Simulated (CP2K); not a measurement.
**C2H5FSi (SMILES CC[Si]F): AM1**

Aim: the vertical ionisation energy of C2H5FSi at AM1, from 2 runs. 

The results are computed with CP2K 2026.2.

4 further runs of the same task are left out: 4 set aside as unsound or not needed.

**1. The system as given**

C2H5FSi has 9 atoms, charge 0, and is taken as a singlet. SMILES: `CC[Si]F`. The coordinates come from a PBE0-D4/def2-TZVP relaxation. This is one conformer, not always the lowest.

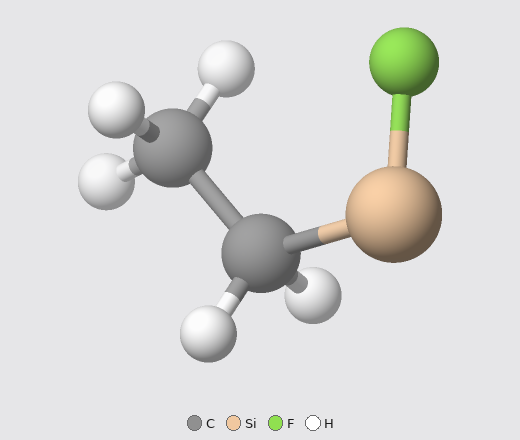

The structure, seen from a chosen angle (carbon grey, silicon light orange, fluorine green, hydrogen white).

**2. Energy and forces at AM1**

Input file qs.inp:

```
&GLOBAL
  PROJECT_NAME qs
  RUN_TYPE ENERGY_FORCE
  PRINT_LEVEL MEDIUM
&END GLOBAL

&FORCE_EVAL
  METHOD Quickstep
  &DFT
    # Quickstep
    &QS
      METHOD AM1
      EPS_DEFAULT 1.0E-10
      &SE
        &COULOMB
          CUTOFF [angstrom] 50
          RC_RANGE [angstrom] 0
        &END COULOMB
        &EXCHANGE
          CUTOFF [angstrom] 50
          RC_RANGE [angstrom] 0
        &END EXCHANGE
      &END SE
    &END QS
    &POISSON
      PERIODIC NONE
      POISSON_SOLVER ANALYTIC
    &END POISSON
    &SCF
      SCF_GUESS ATOMIC
      EPS_SCF 1.0E-06
      MAX_SCF 80
      ADDED_MOS 4
      &DIAGONALIZATION
        ALGORITHM STANDARD
      &END DIAGONALIZATION
      &MIXING
        METHOD DIRECT_P_MIXING
        ALPHA 0.4
      &END MIXING
    &END SCF
    &PRINT
      &MOMENTS
        PERIODIC F
        REFERENCE COM
        MAX_MOMENT 1
      &END MOMENTS
      &MO ON
        ENERGIES T
        OCCUPATION_NUMBERS T
        NDIGITS 6
        &EACH
          QS_SCF 0
        &END EACH
        ADD_LAST NUMERIC
      &END MO
      &HIRSHFELD OFF
      &END HIRSHFELD
    &END PRINT
  &END DFT
  &SUBSYS
    # box in angstrom
    &CELL
      ABC 12.3 13.2 13.1
      PERIODIC NONE
    &END CELL
    &COORD
      UNIT bohr
      C     -0.7271666     1.5272767    -0.5635163
      C      0.1713982    -0.4707308     1.3042890
      Si     2.2553881    -3.1409138     0.1632723
      F      1.6744863    -3.0275302    -2.8413922
      H     -1.6608803     0.6642387    -2.1871690
      H     -2.0546992     2.8500849     0.3044349
      H      0.8566129     2.6314436    -1.2950293
      H     -1.4533884    -1.4953403     2.1278316
      H      1.1054898     0.3735989     2.9551537
    &END COORD
    &TOPOLOGY
      &CENTER_COORDINATES
      &END CENTER_COORDINATES
    &END TOPOLOGY
  &END SUBSYS
  &PRINT
    &FORCES ON
    &END FORCES
  &END PRINT
&END FORCE_EVAL
```

Launch:

```bash
$ OMP_NUM_THREADS=1 cp2k.psmp -i qs.inp -o qs.out
```

The log of the run:

```text
CP2K| version string:                                       CP2K version 2026.2
[...]
 GLOBAL| Method name                                                        CP2K
[...]
 GLOBAL| Run type                                                   ENERGY_FORCE
[...]
                             - Atoms:                                          9
[...]
                             - Spherical basis functions:                     21
[...]
 Number of electrons:                                                         24
[...]
     1 P_Mix/Diag. 0.40E+00    0.0     0.68177113       -27.4400247423 -2.74E+01
[...]
    17 DIIS/Diag.  0.12E-06    0.0     0.00000046       -32.8705922610 -1.72E-12
  *** SCF run converged in    17 steps ***
  Core-core repulsion energy [eV]:                           1389.10740680268577
  Core Hamiltonian energy [eV]:                             -1458.58484740489303
  Two-electron integral energy [eV]:                        -1649.95372600740939
  Electronic energy [eV]:                                   -2283.56171040859772
  Total energy [eV]:                                         -894.45430360591195
  Atomic reference energy [eV]:                               891.54319502332930
  Heat of formation [kcal/mol]:                               -67.13176403133463
[...]
 SE_DIPOLE| Moment [Debye]          0.29448612      -0.37175044      -0.65792086
 SE_DIPOLE| Derivative [a.u.]       0.00000000       0.00000000       0.00000000
 ENERGY| Total FORCE_EVAL ( QS ) energy [hartree]            -32.870592260981518
 FORCES| Atomic forces [hartree/bohr]
 FORCES|   Atom     x               y               z               |f|
 FORCES|      1  1.42591477E-02 -2.47033472E-02  2.16437167E-02   3.58054343E-02
 FORCES|      2  6.76137252E-03 -5.92811805E-03 -1.81176555E-02   2.02264229E-02
 FORCES|      3 -1.45389831E-02  1.94648803E-02 -1.32356080E-02   2.76666752E-02
 FORCES|      4  5.49525230E-03 -5.29573677E-03  7.02423156E-03   1.03721962E-02
 FORCES|      5 -8.76335283E-03 -1.10483207E-02 -1.33252436E-02   1.94016458E-02
 FORCES|      6 -1.10209348E-02  9.03139314E-03  1.04313773E-02   1.76590118E-02
 FORCES|      7  1.59302653E-02  8.44113585E-03 -4.04547886E-03   1.84767970E-02
 FORCES|      8 -1.45309219E-02 -2.47482851E-03  1.93236118E-03   1.48662870E-02
 FORCES|      9  6.40815477E-03  1.25129419E-02  7.69229920E-03   1.60252810E-02
 FORCES| Sum     3.05311332E-16 -4.02455846E-16  8.04911693E-16
 FORCES| Total atomic force                                       9.50299190E-16
[...]
```

It took 1.3 s on 1 thread of Intel Xeon Platinum 8259CL at 2.50GHz (Skylake/Cascade Lake), shared host; peak memory 0.19 GiB.

**3. The doublet cation**

Input file calc.inp:

```
&GLOBAL
    PROJECT calc
    RUN_TYPE ENERGY_FORCE
    PRINT_LEVEL MEDIUM
&END GLOBAL

&FORCE_EVAL
    METHOD Quickstep
    &DFT
        CHARGE 1
        MULTIPLICITY 2
        UKS T
        &QS
            METHOD AM1
            EPS_DEFAULT 1.0E-10
            &SE
                &COULOMB
                    CUTOFF [angstrom] 50
                    RC_RANGE [angstrom] 0
                &END COULOMB
                &EXCHANGE
                    CUTOFF [angstrom] 50
                    RC_RANGE [angstrom] 0
                &END EXCHANGE
            &END SE
        &END QS
        &POISSON
            PERIODIC NONE
            POISSON_SOLVER ANALYTIC
        &END POISSON
        &SCF
            SCF_GUESS ATOMIC
            EPS_SCF 1.0E-06
            MAX_SCF 40
            &OT
                MINIMIZER DIIS
                PRECONDITIONER FULL_SINGLE_INVERSE
            &END OT
            &OUTER_SCF
                EPS_SCF 1.0E-06
                MAX_SCF 10
            &END OUTER_SCF
        &END SCF
        &PRINT
            &MOMENTS
                PERIODIC F
                REFERENCE COM
                MAX_MOMENT 1
            &END MOMENTS
            &MO_CUBES
                NLUMO 1
                NHOMO -1
                WRITE_CUBE F
            &END MO_CUBES
            &HIRSHFELD OFF
            &END HIRSHFELD
        &END PRINT
    &END DFT
    &SUBSYS
        &CELL
            ABC 12.3 13.2 13.1
            PERIODIC NONE
        &END CELL
        &COORD
            UNIT bohr
            C     -0.7271666     1.5272767    -0.5635163
            C      0.1713982    -0.4707308     1.3042890
            Si     2.2553881    -3.1409138     0.1632723
            F      1.6744863    -3.0275302    -2.8413922
            H     -1.6608803     0.6642387    -2.1871690
            H     -2.0546992     2.8500849     0.3044349
            H      0.8566129     2.6314436    -1.2950293
            H     -1.4533884    -1.4953403     2.1278316
            H      1.1054898     0.3735989     2.9551537
        &END COORD
        &TOPOLOGY
            &CENTER_COORDINATES
            &END CENTER_COORDINATES
        &END TOPOLOGY
    &END SUBSYS
    &PRINT
        &FORCES ON
        &END FORCES
    &END PRINT
&END FORCE_EVAL
```

Launch:

```bash
$ OMP_NUM_THREADS=1 cp2k.psmp -i calc.inp > calc.out 2>&1
```

The log of the run:

```text
CP2K| version string:                                       CP2K version 2026.2
[...]
 GLOBAL| Method name                                                        CP2K
[...]
 GLOBAL| Run type                                                   ENERGY_FORCE
[...]
                             - Atoms:                                          9
[...]
                             - Spherical basis functions:                     21
[...]
 Number of electrons:                                                         12
[...]
     1 OT DIIS     0.80E-01    0.1     0.22755013       -27.5389509313 -2.75E+01
[...]
    32 OT DIIS     0.80E-01    0.0     0.00000087       -32.5895557400 -3.12E-10
  *** SCF run converged in    32 steps ***
  Core-core repulsion energy [eV]:                           1389.10740680268577
  Core Hamiltonian energy [eV]:                             -1425.52826868875127
  Two-electron integral energy [eV]:                        -1700.77209813737795
  Electronic energy [eV]:                                   -2275.91431775744013
  Total energy [eV]:                                         -886.80691095475436
  Atomic reference energy [eV]:                               891.54319502332930
  Heat of formation [kcal/mol]:                               109.22131396241812
[...]
 SE_DIPOLE| Moment [Debye]         -2.68074592       3.23510071      -3.29560177
 SE_DIPOLE| Derivative [a.u.]       0.00000000       0.00000000       0.00000000
 *** WARNING in qs_scf_post_se.F:140 :: Printing of MO cube files not ***
 *** implemented for Semi-Empirical method.                           ***
 ENERGY| Total FORCE_EVAL ( QS ) energy [hartree]            -32.589555740082631
 FORCES| Atomic forces [hartree/bohr]
 FORCES|   Atom     x               y               z               |f|
 FORCES|      1  1.82322578E-02 -2.69362475E-02  1.44597847E-02   3.55958147E-02
 FORCES|      2  2.05223489E-02 -2.12621881E-02 -9.87630315E-03   3.11574840E-02
 FORCES|      3 -4.01112758E-02  4.45242864E-02 -4.84398915E-02   7.70567947E-02
 FORCES|      4  1.79401360E-02 -1.50126319E-02  3.53582165E-02   4.23961209E-02
 FORCES|      5 -1.00310053E-02 -1.08007284E-02 -1.39292270E-02   2.02805366E-02
 FORCES|      6 -1.15330259E-02  8.61113473E-03  1.27343316E-02   1.92178440E-02
 FORCES|      7  1.61285776E-02  9.61400168E-03 -3.97253026E-03   1.91922130E-02
 FORCES|      8 -1.69948183E-02 -3.20505217E-03  3.43673801E-03   1.76325658E-02
 FORCES|      9  5.84680499E-03  1.44674253E-02  1.02288812E-02   1.86580153E-02
 FORCES| Sum     5.55111512E-16 -8.32667268E-17  5.55111512E-16
 FORCES| Total atomic force                                       7.89449764E-16
[...]
```

Wall time 4.2 s (1 thread of Intel Xeon Platinum 8259CL at 2.50GHz (Skylake/Cascade Lake), shared host); peak memory 0.19 GiB.

**4. What came out**

At AM1:

| quantity | value |
| --- | --- |
| singlet C2H5FSi: total energy | -32.87059 Eh |
| singlet C2H5FSi: dipole moment | 0.81 D |
| singlet C2H5FSi: HOMO energy | -7.86 eV |
| singlet C2H5FSi: LUMO energy | -0.69 eV |
| singlet C2H5FSi: HOMO–LUMO gap | 7.16 eV |
| singlet C2H5FSi: heat of formation at this unrelaxed shape | -67.1 kcal/mol |
| singlet C2H5FSi: largest force on an atom | 1.841 eV/Å |
| doublet cation: total energy | -32.58956 Eh |
| doublet cation: heat of formation at this unrelaxed shape | 109.2 kcal/mol |
| doublet cation: largest force on an atom | 3.962 eV/Å |
| vertical ionisation energy (to the doublet cation) | 7.647 eV |

The vertical ionisation energy comes to 7.65 eV (176 kcal/mol). The largest force (singlet C2H5FSi) is 1.84 eV/Å: the shape isn't a stationary point for this species at this level.
